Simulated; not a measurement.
**Atomic calculation for Tl²⁺**

- system: the thallium ion Tl²⁺ in the configuration [Xe] 4f14 5d10 6s1 (high spin).
- method: non-relativistic Kohn-Sham, exchange-only PBE, spin-polarised, spherical densities, point nucleus (the in-house radial solver)

**Input**
```
Z 81
configuration [Xe] 4f14 5d10 6s1
relativity non-relativistic
functional pbe,
spin polarised
nucleus point
```

Energies in input and log are in hartree, lengths in bohr.

Hardware: 1 CPU thread, shared host.

**The program's output**
```
1s      1   1.0000       -2830.13802903
2s      1   1.0000        -475.79108339
2p      1   3.0000        -457.95754435
3s      1   1.0000        -113.14863407
3p      1   3.0000        -104.68843481
3d      1   5.0000         -88.89979076
4s      1   1.0000         -25.07838357
4p      1   3.0000         -21.38646023
4d      1   5.0000         -14.57996933
4f      1   7.0000          -5.39087065
5s      1   1.0000          -4.38077496
5p      1   3.0000          -3.16763071
5d      1   5.0000          -1.24280059
6s      1   1.0000          -0.79897655
1s      2   1.0000       -2830.13737310
2s      2   1.0000        -475.79094366
2p      2   3.0000        -457.95733128
3s      2   1.0000        -113.14829932
3p      2   3.0000        -104.68809168
3d      2   5.0000         -88.89955047
4s      2   1.0000         -25.07772385
4p      2   3.0000         -21.38577446
4d      2   5.0000         -14.57925754
4f      2   7.0000          -5.39009036
5s      2   1.0000          -4.37901662
5p      2   3.0000          -3.16479951
5d      2   5.0000          -1.23215270
6s      2   0.0000          -0.76023234
Etot -18959.79721695781
Ekin 18959.797214997467
Encl -45094.557525390315
Eh 7525.401650945845
Exc -350.4385575108065
err 2.305837627385631e-09
it 15
```

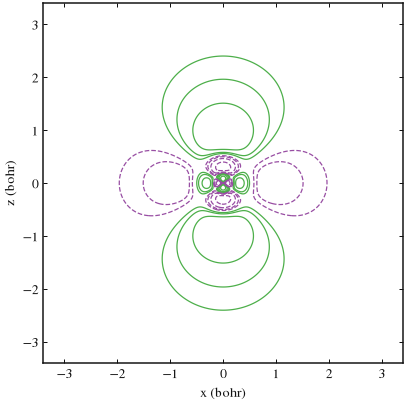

**Figure 1.** One occupied orbital of down spin is shown. In the xz plane through the nucleus, contours of ψ are drawn, solid for positive and dashed for negative values, each about twice the one before. The radial function comes from the spherical calculation and is multiplied by a real spherical harmonic; the overall sign is chosen so that the largest lobe of P(r) is positive. It is 5d(z²) of down spin. It has two nodal cones about z and 2 radial nodes, at r = 0.189 and 0.537 bohr. The outermost maximum of P² lies at 1.10 bohr, ⟨r⟩ = 1.34 bohr, 90 % of the charge lies within 2.03 bohr, and the eigenvalue is −33.5 eV, with 5 electrons in the shell for this spin.

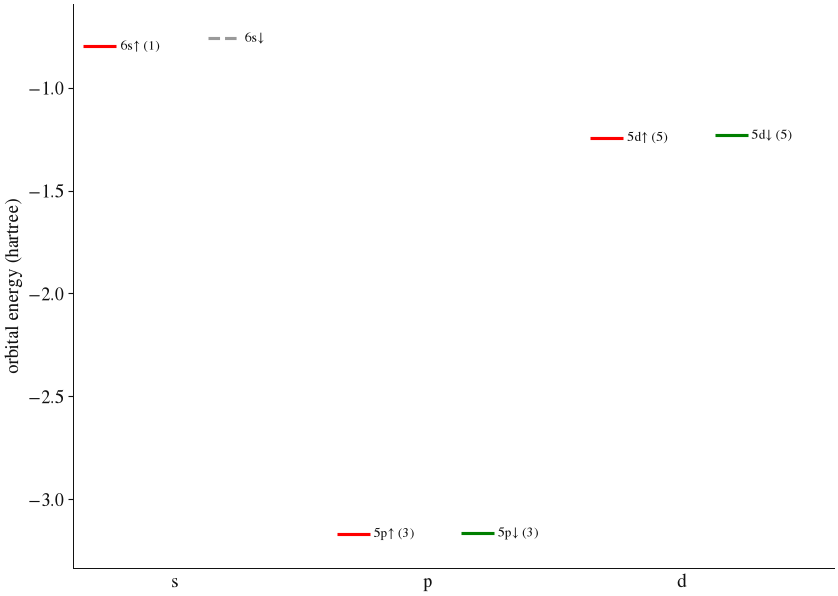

**Figure 2.** The outer levels are drawn (occupations in brackets, up spins at the left of each column and down spins at the right, empty levels dashed). The highest occupied level is 6s up at −0.799 hartree. From the top down the occupied levels run 6s up (−0.799 hartree), 5d down (−1.23 hartree), 5d up (−1.24 hartree), 5p down (−3.16 hartree), 5p up (−3.17 hartree). The lowest empty level drawn is 6s down at −0.760 hartree. The largest exchange splitting (down less up) among the shells drawn in both spins is that of 6s, 0.0387 hartree.

**Results in brief**

- outcome: converged
- total energy: −18959.7972 hartree
- kinetic energy: 18959.7972 hartree
- electron–nucleus energy: −45094.5575 hartree
- Hartree energy: 7525.4017 hartree
- exchange–correlation energy: −350.438558 hartree
- radius at density 0.001 e/bohr³: 3.77 bohr
- SCF iterations: 15

**Remarks**

Relativity is left out, which matters for an atom this heavy.

The run behind this took 0.41 s of wall time on one thread (processor not recorded).
